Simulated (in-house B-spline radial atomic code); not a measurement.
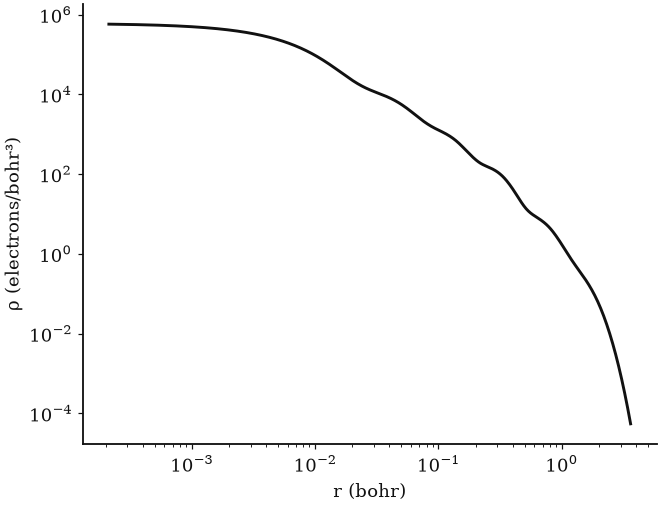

Pu⁸⁺ (Z = 94, 86 electrons) in the configuration [Xe] 4f14 5d10 5f3 6s2 6p3 (high spin). Theory: non-relativistic Hartree-Fock, spin-polarised, average of configuration, point nucleus, basis-set limit (computed with an in-house B-spline radial code).

```
Z = 94
electrons = 86.0
configuration = [Xe] 4f14 5d10 5f3 6s2 6p3
hamiltonian = nr
method = hf
spin_polarised = True
```

The run was one of a batch (task.json lists them), launched with:
```bash
python run_scf.py task.json out
```

The plot shows the electron density ρ(r) on a logarithmic scale.

Read the plot.

Answer. The density falls from 580000 electrons/bohr³ at the inner end (r = 0.00021 bohr) to 0.001 at r = 2.98 bohr, a common measure of the size of an atom or ion. At the nucleus d ln ρ/dr is −190 per bohr, near the cusp value −2Z = −188. The steps in the slope mark the shells; the radial density has its minima at 0.020, 0.082, 0.22 and 0.60 bohr.

The run behind this took 0.4 s on one thread (processor not recorded).
